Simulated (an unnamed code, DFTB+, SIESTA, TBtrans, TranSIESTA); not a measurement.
# Transport through 1,7-heptanediamine between two Ag chains, part 2 of 5

Aim: how much does the transmission of 1,7-heptanediamine between two Ag chains hang on the level of theory? The current runs along the third cell vector; the first and last atoms are layers of the leads.

SIESTA 5.4.2, TranSIESTA 5.4.2, TBtrans 5.4.2, the unnamed code and DFTB+ 25.1; PBE, numerical atomic orbitals (DZP), PseudoDojo norm-conserving files converted to PSML; other levels are named step by step (the session's first sound run).

So far. Step 2 (One principal layer of the lead): SIESTA lists orbital radii in bohr. The longest on the lead's atoms, 6.90 bohr, is 3.65 Å, so two such orbitals overlap up to 7.30 Å; the nearest atoms of layers two apart are 10.64 Å apart. The projectors of the pseudopotentials let the Hamiltonian reach a little farther than the overlap. Step 3 (The junction at zero bias): The open region is not held to a fixed charge; it ends 0.23 electron under neutrality, which is much: levels can be shifted.

## Step 4: T(E) at 0 V, case PBE, DZP

This step: PBE, numerical atomic orbitals (DZP), PseudoDojo norm-conserving files converted to PSML; open system by non-equilibrium Green functions (TBtrans 5.4.2).

With the Hamiltonian fixed, the transmission follows on an energy grid along the real axis; no further self-consistency is needed.

TBT.fdf

```
TS.Voltage 0 eV
%block TBT.k
  1 0 0 0.0
  0 1 0 0.0
  0 0 1 0.0
%endblock TBT.k
%block TBT.Contour.line
  from -2.0125 eV to 2.0125 eV
  delta 0.025 eV
  method mid-rule
%endblock TBT.Contour.line
TBT.T.Bulk true
TBT.DOS.Gf true
TBT.T.Eig 3
TBT.Elecs.Eta 0.0001 eV
TBT.DOS.A true
TBT.Current.Orb true
%include DEV.fdf
```

Started as:

```
$ OMP_NUM_THREADS=1 mpirun -n 2 tbtrans TBT.fdf > dzp.tbt0.out
```

Numbers of over 12 decimals in the logs are rounded to 6 here.

The log of the run:

```text
[set-up: chosen lines alone; mixer, timer, moment and ruler lines and repeats of a warning are left out throughout]
                           *  WELCOME TO TBtrans  *
reinit: Reading from file TBT.fdf
reinit: System Label: DEV
tbt: Number of transport k-points = 1
tbt: Electronic temperature (reference)             =  300.0000 K
tbt: No applied bias
tbt:           >> Electrodes <<
tbt: >> Left
tbt:   Chemical shift                               =    0.000000 eV
tbt:   Electronic temperature                       =  300.000000 K
tbt:   Electrode self-energy imaginary Eta          =  0.1000E-03 eV
tbt: >> Right
tbt:   Chemical shift                               =    0.000000 eV
tbt:   Electronic temperature                       =  300.000000 K
tbt:   Electrode self-energy imaginary Eta          =  0.1000E-03 eV
ts:              >> TBtrans contour <<
 Left principal cell is perfect!
 Right principal cell is perfect!
Region (31): [A]-device
  [ 4 -- 34 ]
  [ 1 -- 3 ]
  [ 4 -- 6 ]
  [ 35 -- 37 ]
  [ 32 -- 34 ]
Region (5): [TRI] device region
tbt: Estimated file size of DEV.TBT.nc: 25.957 MB
[...]
Currents (ensure entire Fermi function window):
Left -> Right, V [V] / I [A]:  0.00000     V /  0.00000     A
Left -> Right, V [V] / P [W]:  0.00000     V /  0.00000     W
```

Numbers from this step:

| Quantity | Value |
| --- | --- |
| transmission at the Fermi level | 4.95e-6 |
| open channels of the lead | 0.9997 |
| conductance | 4.95e-6 G₀ |
| thermopower | 7.497 μV/K |

One spin; set to 0 where a lead has no channel. Table of transmission by energy, zero at the Fermi level:

```
energy (eV)  transmission
    -2.0000        4.7e-6
    -1.7500        1.8e-6
    -1.5000        2.7e-7
    -1.2500             0
    -1.0750        2.3e-5
    -1.0000        1.2e-5
    -0.7500        7.1e-6
    -0.5000        6.6e-6
    -0.2500        6.0e-6
     0.0000        5.0e-6
     0.2500        3.6e-6
     0.5000        2.4e-6
     0.7500        1.6e-6
     1.0000        9.9e-7
     1.2500        6.8e-7
     1.5000        5.7e-7
     1.7500        7.3e-7
     2.0000        1.5e-6
```

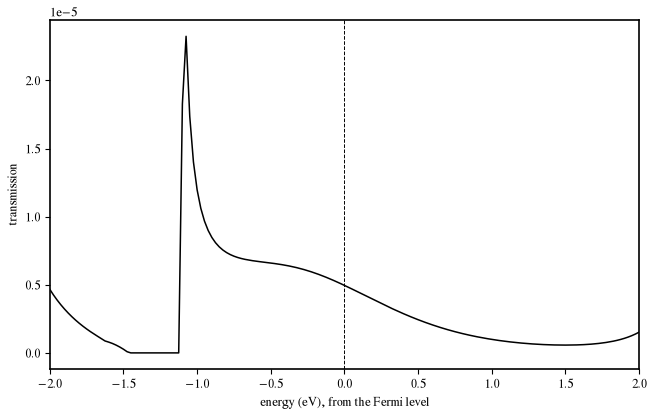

Transmission, plotted against energy.

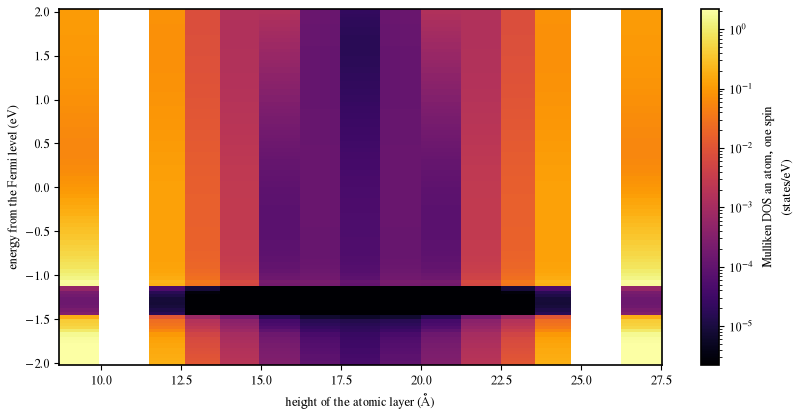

Mulliken DOS an atom, one spin over height of the atomic layer and energy from the Fermi level.

One spin. Table of open channels of the lead by energy, zero at the Fermi level:

```
energy (eV)  open channels of the lead
     -2.000                       3.00
     -1.500                      0.998
     -1.000                      0.999
     -0.500                      0.999
      0.000                      1.000
      0.500                      1.000
      1.000                      1.000
      1.500                      1.000
      2.000                      1.000
```

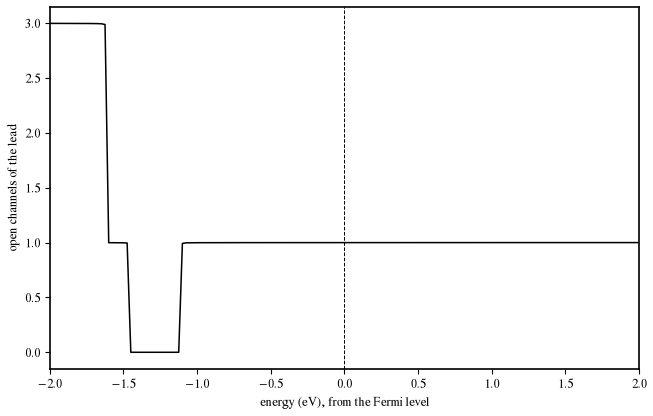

Open channels of the lead against energy.

The density of states, device has structure finer than the step of the table below, so its rows give means over 0.25 eV, whole bins alone (the curve runs from -2 to 2 eV). Peaks (eV: height): -1.075: 4.87.

One spin; device region. Density of states, device against energy, zero at the Fermi level; means over each step:

```
energy (eV)  density of states, device (states/eV)
      -1.75                                   4.26
      -1.50                                  0.660
      -1.25                                 6.8e-4
      -1.00                                   3.12
      -0.75                                   1.70
      -0.50                                   1.19
      -0.25                                  0.913
       0.00                                  0.744
       0.25                                  0.643
       0.50                                  0.585
       0.75                                  0.553
       1.00                                  0.536
       1.25                                  0.530
       1.50                                  0.534
       1.75                                  0.549
```

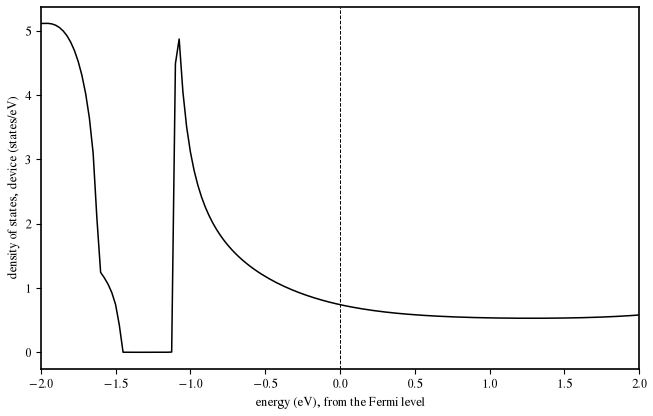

Density of states, device, plotted against energy.

Eigenchannel transmission against energy, zero at the Fermi level:

```
energy (eV)  channel 1  channel 2  channel 3
     -2.000     4.6e-6     1.4e-8     5.7e-9
     -1.800     2.2e-6     1.4e-8     1.9e-9
     -1.600     7.9e-7    3.9e-15    2.3e-16
     -1.400    1.8e-14    1.0e-17    5.6e-18
     -1.200    4.8e-14    1.7e-18    1.1e-18
     -1.000     1.2e-5    1.1e-18    1.1e-18
     -0.800     7.4e-6    1.1e-18    8.7e-19
     -0.600     6.7e-6    1.5e-18    6.5e-19
     -0.400     6.4e-6    8.7e-19    8.7e-19
     -0.200     5.9e-6    1.5e-18    1.1e-18
      0.000     5.0e-6    1.3e-18    1.3e-18
      0.200     3.9e-6    1.1e-18    8.7e-19
      0.400     2.9e-6    8.7e-19    8.7e-19
      0.600     2.0e-6    1.1e-18    8.7e-19
      0.800     1.4e-6    1.1e-18    8.7e-19
      1.000     9.9e-7    1.1e-18    1.1e-18
      1.200     7.2e-7    8.7e-19    6.5e-19
      1.400     5.9e-7    1.1e-18    1.1e-18
      1.600     5.9e-7    4.3e-18    1.3e-18
      1.800     8.1e-7    1.5e-17    1.7e-18
      2.000     1.5e-6    4.7e-17    1.7e-18
```

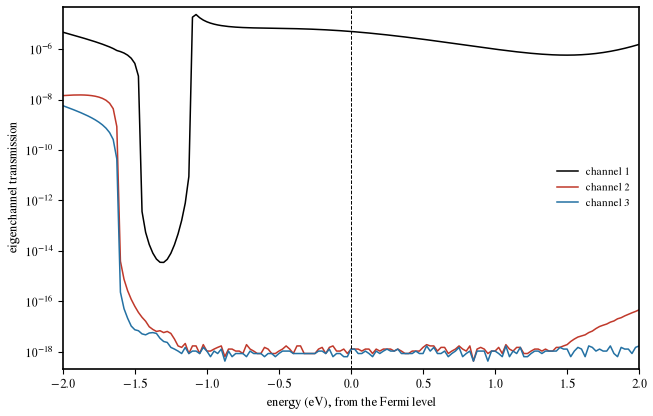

Eigenchannel transmission, plotted against energy.

The conductance is 4.9e-6 G0. At the Fermi level one eigenchannel carries it, with T = 5.0e-6. The thermopower is positive, since T(E) falls through the Fermi level. By hand: With G0 = 2e²/h = 77.48 µS, G = 4.9e-6 × 77.48 µS = 3.8e-4 µS, a resistance of 2.61 GΩ. Mott's formula S = −(π²k²T/3e) d ln T/dE has the factor 7.33 µV/K × eV at 300 K; T(−0.05 eV) = 5.20e-6 and T(+0.05 eV) = 4.69e-6 give a slope of -1.03 per eV and S ≈ 7.55 µV/K, against 7.50 from the full integral.

## Step 5: The same cell by plane waves

This step: PBE, plane waves with PAW; transmission by layers (unnamed code).

Plane waves have no basis tied to the atoms, so this run checks the orbital bases from outside. It uses PAW potentials and a periodic cell whose end atoms stand for the leads. Level: PBE, plane waves with PAW; transmission by layers.

input.yaml

```yaml
crystal:
  lattice:
    - [11.0906808557, 0.0, 0.0]
    - [0.0, 12.0765917155, 0.0]
    - [0.0, 0.0, 36.2039205252]
  atoms:
    - { symbol: Ag, position: [0.5, 0.5, 0.0367363529] }
    - { symbol: Ag, position: [0.5, 0.5, 0.1102090586] }
    - { symbol: Ag, position: [0.5, 0.5, 0.1836817644] }
    - { symbol: Ag, position: [0.5, 0.5, 0.2571544701] }
    - { symbol: Ag, position: [0.5, 0.5, 0.3306271759] }
    - { symbol: H, position: [0.61118775, 0.351811956, 0.33958877] }
    - { symbol: H, position: [0.493466968, 0.307346863, 0.3621544271] }
    - { symbol: "N", position: [0.559977969, 0.365573597, 0.3625061081] }
    - { symbol: H, position: [0.675668942, 0.269116036, 0.3949641751] }
    - { symbol: H, position: [0.706782799, 0.412825658, 0.3950578809] }
    - { symbol: C, position: [0.634129185, 0.351410109, 0.395422521] }
    - { symbol: C, position: [0.557603462, 0.365341817, 0.4302010794] }
    - { symbol: H, position: [0.515410515, 0.4475357, 0.4302650624] }
    - { symbol: H, position: [0.484467171, 0.304136994, 0.4303064977] }
    - { symbol: H, position: [0.706961183, 0.412711651, 0.4651106612] }
    - { symbol: C, position: [0.633911822, 0.351488472, 0.4651107009] }
    - { symbol: H, position: [0.676065445, 0.269329059, 0.4651140734] }
    - { symbol: H, position: [0.484544415, 0.304153015, 0.4999999687] }
    - { symbol: C, position: [0.557601152, 0.365365712, 0.4999999915] }
    - { symbol: H, position: [0.515454921, 0.447525702, 0.500000002] }
    - { symbol: H, position: [0.676065363, 0.269328937, 0.5348858881] }
    - { symbol: C, position: [0.633911652, 0.351488315, 0.5348893055] }
    - { symbol: H, position: [0.706960935, 0.412711574, 0.5348894213] }
    - { symbol: H, position: [0.484467035, 0.304136281, 0.5696934461] }
    - { symbol: H, position: [0.515409821, 0.447535069, 0.5697349215] }
    - { symbol: C, position: [0.557603101, 0.365341333, 0.5697989045] }
    - { symbol: C, position: [0.634128726, 0.351409758, 0.6045774921] }
    - { symbol: H, position: [0.706782385, 0.412825256, 0.6049421106] }
    - { symbol: H, position: [0.675668416, 0.269115664, 0.6050358925] }
    - { symbol: "N", position: [0.559977459, 0.365573422, 0.6374938836] }
    - { symbol: H, position: [0.49346617, 0.307346943, 0.6378455175] }
    - { symbol: H, position: [0.611187051, 0.351811593, 0.660411243] }
    - { symbol: Ag, position: [0.5, 0.5, 0.6693728241] }
    - { symbol: Ag, position: [0.5, 0.5, 0.7428455299] }
    - { symbol: Ag, position: [0.5, 0.5, 0.8163182356] }
    - { symbol: Ag, position: [0.5, 0.5, 0.8897909414] }
    - { symbol: Ag, position: [0.5, 0.5, 0.9632636471] }
kpoints:
  mp_grid: { grid: [1, 1, 3] }
hamiltonian:
  xc: pbe
scf:
  occupations: { method: fermi_dirac, width: 0.05 }
output:
  transmission:
    leads: [[0, 1]]
    e_range: [-2.0, 2.0]
    de: 0.05
    kmesh: [1, 1]
    reduced_basis: true
  write_potential: true
  write_density: true
  volumetric_format: npy
```

Started as:

```
$ dft run input.yaml --threads 2 --pin off --max-ram 4096MiB --backend cpu --events-out ev --progress --plain --runs-dir out
```

The log of the run:

```text
Warning: the atoms were moved onto the symmetric positions of the space group found under crystal.symmetry.tolerance 1.0e-5 (fractional; no operation is sought that the atoms, as they stand in a round, miss by more than twice it, and no atom is moved by as much as it), and the run uses the moved positions. Before a round's move an operation carried an atom to 1.08e-5 Å from where it should land, the largest such dist [...]
Engine: dft, x86_64-unknown-linux-gnu
Pseudopotentials: kind: paw
Pseudopotential: Ag, paw, valence charge 19, recommended cutoff 420 eV (normal), Ag.paw
Pseudopotential: H, paw, valence charge 1, recommended cutoff 420 eV (normal), H.paw
Pseudopotential: N, paw, valence charge 5, recommended cutoff 420 eV (normal), N.paw
Pseudopotential: C, paw, valence charge 4, recommended cutoff 420 eV (normal), C.paw
Functional definition: PBE
  parameter kappa = 0.804
  parameter beta = 0.066725
  exchange = pbe_x(kappa = kappa, mu = beta*pi^2/3)
  correlation = pbe_c(beta = beta)
Error: memory limit exceeded: the `transmission` phase of `transmission` needs 5.79 GiB against the run's memory maximum of 4.00 GiB; largest carriers: transmission 4.99 GiB, source scf tables 0.49 GiB, unmodelled-tail allowance 0.30 GiB, source scf state 0.01 GiB; the layers of output.transmission grow with the square of the cell's cross-section: a lower cutoff or a narrower output.transmission.e_range takes less, and so, most of all in a narrow cell, does a wider de; where no e_range is typed, a fill by count is planned with a gap of 40 thermal energies
with nothing else changed it takes a maximum of at least 5.79 GiB, with nothing to spare, and 6.37 GiB leaves up to a tenth: --max-ram 6.37GiB where that set the maximum, else more of the term that did, and with no share typed, where 6.37 GiB is over 0.88 of the host's memory or its container's limit, a share of 0.88 or more that holds the maximum too (--max-ram-frac F), where one does; The budget is ten elevenths of [...]
`transmission` follows the SCF: where the deck gives it k-points, a mesh or a band count of its own, those are what to reduce (not on a resume, whose deck is fixed)
```

Elapsed: 4.1 s, on 2 threads; peak memory 0.49 GiB.

The input was rejected at the start.

The program's message: “Error: memory limit exceeded: the `transmission` phase of `transmission` needs 5.79 GiB against the run's memory maximum of 4.00 GiB; largest carriers: transmission 4.99 GiB, source scf tables 0.49 Gi …”

(Continued in part 3 of 5.)

[Logs are printed without paths, hosts, clocks, repeated set-up lines and the standing remarks that a program may print on its own settings, such as how far it seeks lower states.]

[Hosts, paths, dates, database ids (printed as entryN), source tags and the programs' standing remarks are cut or masked in the printed files.]

[The hand estimate by Mott's formula is printed only where it lies within 25 % of the full integral.]
